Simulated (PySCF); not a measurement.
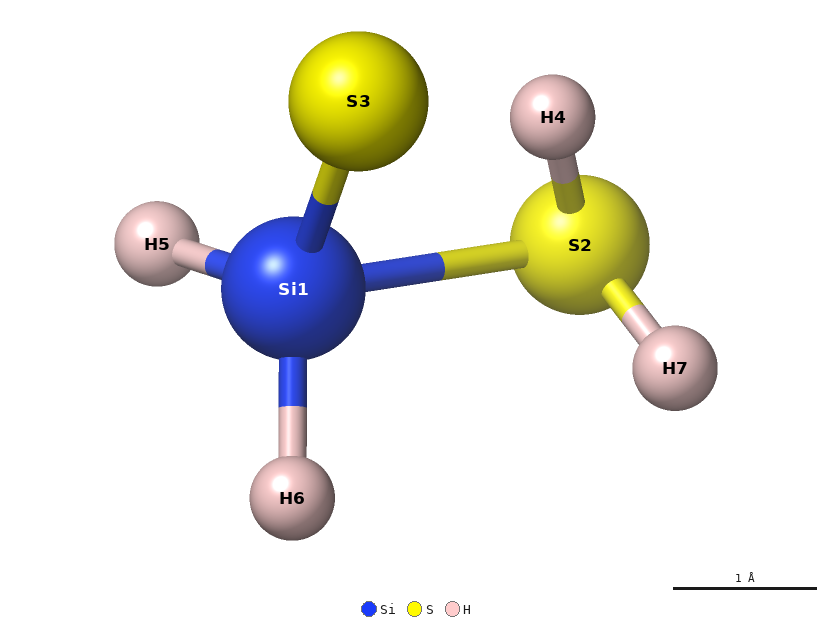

Orthographic view with a scale bar. Computed geometry: PBE0-D4/def2-TZVP saddle-point search.

Write Cartesian coordinates in Å in the frame of the picture: x to the right, y up, z towards the viewer, origin at the mean of the atomic positions.

```xyz
7
H4S2Si
Si  -0.86  -0.16   0.16
S    1.16   0.15  -1.04
S   -0.40   1.16   1.60
H    0.97   1.05   0.10
H   -1.82   0.16  -0.93
H   -0.87  -1.63   0.37
H    1.83  -0.72  -0.26
```

Time and hardware: the calculation behind this (7 atoms in its input) took 39 s of wall time on 4 threads of Arm Neoverse V1. The host was shared with other jobs, which can slow a run.
